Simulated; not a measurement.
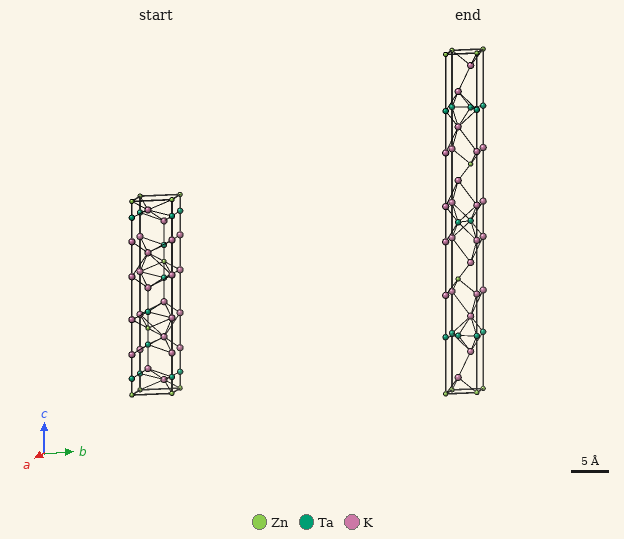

The structure of a crystal of K4Ta2Zn (a generated structure, set up in R-3m) before (left) and after (right) a relaxation, at one scale.

Style: ball-and-stick. Shown: the conventional cell (3 times the calculation's cell), slightly off an axis. Lengths and directions refer to the drawn axes.

Level of theory: DFT, PAW plane waves, LDA. Settings: plane-wave cutoff 420 eV; k-point mesh 4 × 4 × 4; occupations fermi dirac; smearing width 0.1 eV; no spin polarisation; cell and atoms relaxed; at most 40 steps.

Describe what moved and what it gained.

Answer. The relaxation stopped without meeting its thresholds, so the last structure isn't shown to be converged. The largest moves relative to the cell, 3.82 Å, are those of Ta atoms. Largest moves by element: Ta 3.82 Å, K 3.77 Å. Zn stays in place. The drawn cell changes as follows: a = b 5.728 → 4.448 Å (−22.3 %), c 26.395 → 46.260 Å (+75.3 %); the volume changes by +5.7 %. Among the contacts that change: K–K 4.438 → 10.923 Å, Ta–Zn 2.230 → 7.726 Å, Ta–Ta 5.454 → 2.568 Å, K–Ta 3.473 → 6.279 Å. New bonds form: K–Ta (6.07 → 3.50 Å), K–Zn (4.67 → 3.25 Å), Ta–Ta (5.45 → 2.57 Å). Bonds break: K–K (4.44 → 10.92 Å), K–Ta (3.28 → 5.70 Å), K–Ta (3.47 → 6.28 Å), Ta–Zn (2.23 → 7.73 Å). Bond angles that change, for instance: Ta–K–K 57.7° → 108.6°, K–Ta–K 115.2° → 78.2°, Ta–K–Ta 115.2° → 78.2°. The space group stays R-3m (No. 166). Over 37 accepted moves (39 points after the start) the energy falls by 971 meV per atom. The largest force component goes from 2.4 to 0.036 eV/Å. The pressure goes from 3.45 to 0.01 GPa. The SCF was repeated twice at an unchanged geometry on a basis and grid sized afresh for the cell, which shifted the energy by 13.5 meV per atom at most. Cost: 3.6 min on 1 thread of Intel(R) Xeon(R) Platinum 8559C (Emerald Rapids), with other jobs on the host, peak memory 0.59 GiB.
